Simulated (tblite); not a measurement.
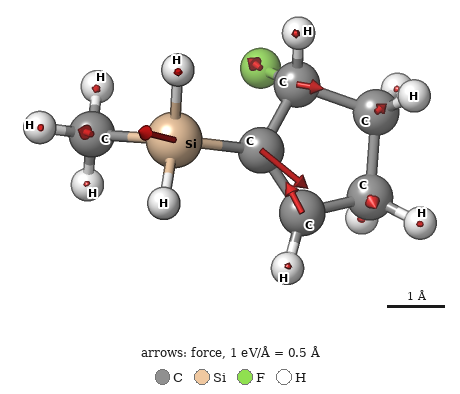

Starting geometry of C6H11FSi with the computed forces as red arrows. A ball-and-stick model, seen at a tilt.

Level of theory: GFN2-xTB geometry optimisation, gas phase (tblite). 

**What follows when this structure is relaxed?**

It isn't relaxed: the largest force vector, on C atoms, is 2.24 eV/Å. The final displacements have little in common with the starting forces (cosine between the two patterns 0.03). The largest moves after the best rigid fit, 1.06 Å, are those of H atoms. Largest moves by element: H 1.06 Å, F 0.73 Å, C 0.38 Å, Si 0.15 Å. Among the contacts that change: C–Si 1.803 → 1.882 Å, C–Si 1.864 → 1.896 Å, C–C 1.352 → 1.328 Å, H–Si 1.492 → 1.470 Å. Bond angles that change, for instance: C–C–H 112.2° → 107.7°, C–C–H 114.9° → 111.0°, C–C–H 109.6° → 112.8°. Among other motions, torsion angles change about C–C by about 45°, C–C by about 45°, C–C by about 25°. After 121 geometry steps the energy has fallen by 18.5 kJ/mol.

Time and hardware: the GFN2-xTB geometry optimisation behind this (19 atoms in its input) took 1.6 s (wall time) on one thread of Arm Neoverse N1, with a peak memory of 0.18 GiB. The host was shared, so the time is rough.
